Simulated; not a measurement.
**Single-point calculation of AlB₂NH₄O**

- system: AlB₂NH₄O, multiplicity 2, SMILES N[B]1[AlH][B]1O
- method: UKS PBEsol-d3bj/cc-pVTZ

The geometry comes from this level: PBE0-D4/def2-TZVP.

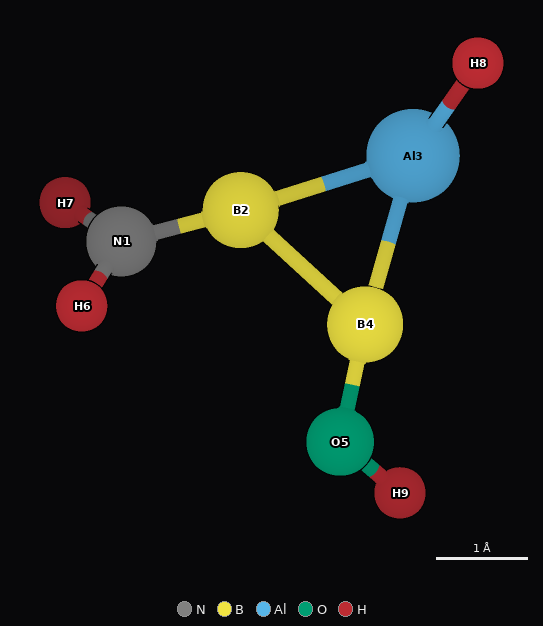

The structure as given in the input (ball-and-stick view, seen on its broad side; atoms are numbered from 1 in the order of the input). Sticks mark near contacts. Bond lengths as drawn: Al–B 2.02 to 2.03 Å, Al–H 1.60 Å, B–B 1.89 Å, B–N 1.37 Å, B–O 1.33 Å, H–N 1.01 Å and H–O 0.96 Å.

Input
```yaml
crystal:
  periodic: [false, false, false]
  atoms:
    - {symbol: N, position_ang: [1.035952, 0.533943, -1.351299]}
    - {symbol: B, position_ang: [0.334599, -0.390236, -0.615379]}
    - {symbol: Al, position_ang: [-1.019887, -1.711221, 0.109724]}
    - {symbol: B, position_ang: [-0.529831, 0.029920, 1.012144]}
    - {symbol: O, position_ang: [-0.482779, 1.267166, 1.508135]}
    - {symbol: H, position_ang: [1.639228, 1.230205, -0.940659]}
    - {symbol: H, position_ang: [0.985001, 0.585752, -2.357225]}
    - {symbol: H, position_ang: [-0.577907, -3.137020, 0.674358]}
    - {symbol: H, position_ang: [-1.295976, 1.545192, 1.943101]}
basis:
  gaussian: {orbitals: cc-pVTZ, fitting: {mean_field: def2-universal-jkfit}}
magnetization: {spin_polarized: true, initial_magnetization: 1}
hamiltonian: {xc: {name: PBEsol}, dispersion: d3bj}
output: {forces: true}
```

Command:
```bash
dft run in.yaml --threads 2 --pin off --events-out ev --progress --plain --max-ram 4352MiB
```

Log
```
Error: a molecule whose nuclei and cores have a total charge of 42 cannot have a net charge of 0 together with 1 unpaired electrons
```

Outcome

| quantity | value |
| --- | --- |
| outcome | refused by the program |
| hardware | 2 threads of Intel Xeon, 54 GiB of memory available, shared host |

What went wrong

A setting was made wrong on purpose: the charge and multiplicity don't fit the number of electrons. The program refused the input: “a molecule whose nuclei and cores have a total charge of 42 cannot have a net charge of 0 together with 1 unpaired electrons”

Cost: the run behind this (9 atoms in its input) lasted 0.05 s of wall time on 2 threads of Intel Xeon Platinum 8488C. The machine was shared with other jobs. The program was a development build.
